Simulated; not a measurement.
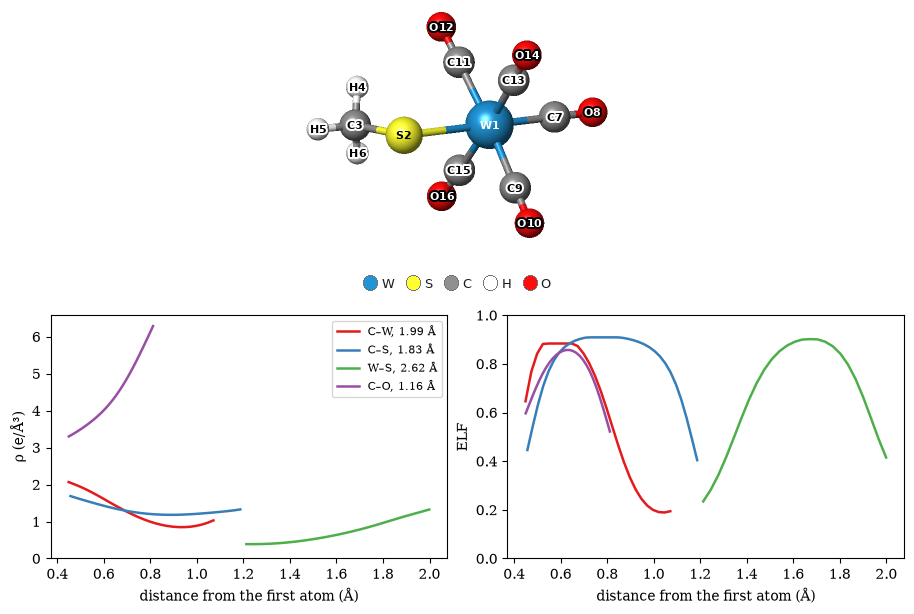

Figure 1: C₆H₃O₅SW (charge −1). Electron density and electron localisation function along straight lines between neighbouring atoms. The curves leave out the atomic cores. The structure is drawn too.

Geometry: r2SCAN-D4/def2-SVP; core potentials replace the inner electrons of W.

All numbers below come from RKS PBE0-D4/def2-TZVPD.

```xyz
16

W     0.3776    0.3425   -0.6912
S     0.3379    0.3702    1.9299
C    -0.9468   -0.8434    2.3864
H    -1.9400   -0.5657    1.9929
H    -1.0168   -0.8854    3.4869
H    -0.7098   -1.8581    2.0222
C     0.4190    0.3288   -2.6831
O     0.4337    0.3118   -3.8546
C     2.4320    0.3432   -0.5713
O     3.5886    0.3417   -0.4977
C    -1.6764    0.3590   -0.6560
O    -2.8360    0.3763   -0.6191
C     0.3927    2.3986   -0.6131
O     0.3980    3.5560   -0.5559
C     0.3718   -1.7092   -0.5816
O     0.3745   -2.8661   -0.4946
```

Q: Compare the contacts.

A: C–W (1.99 Å): ρ at the midpoint is about 0.88 e/Å³; the ELF peaks at about 0.90 in the valence shell of C, 0.5 Å from its nucleus, and is about 0.20 at the midpoint.
C–S (1.83 Å): the density is about 1.2 e/Å³ at the midpoint; the ELF peaks at about 0.90 between the atoms: a covalent bond.
W–S (2.62 Å): ρ at the midpoint is about 0.4 e/Å³; the ELF peaks at about 0.90 in the valence shell of S, 1.0 Å from its nucleus, and is about 0.40 at the midpoint.
C–O (1.16 Å): ρ at the midpoint is about 3.9 e/Å³; the ELF peaks at about 0.85 between the atoms (a multiple bond).

The PBE0-D4/def2-TZVPD single point behind this (16 atoms in its input) took 43 s of wall time on 4 threads of Arm Neoverse V2. The command was `dft run in.yaml --threads 4 --pin off --events-out ev --progress --plain --max-ram 6963MiB`. The host was shared, so the time is rough. The program was a development build.
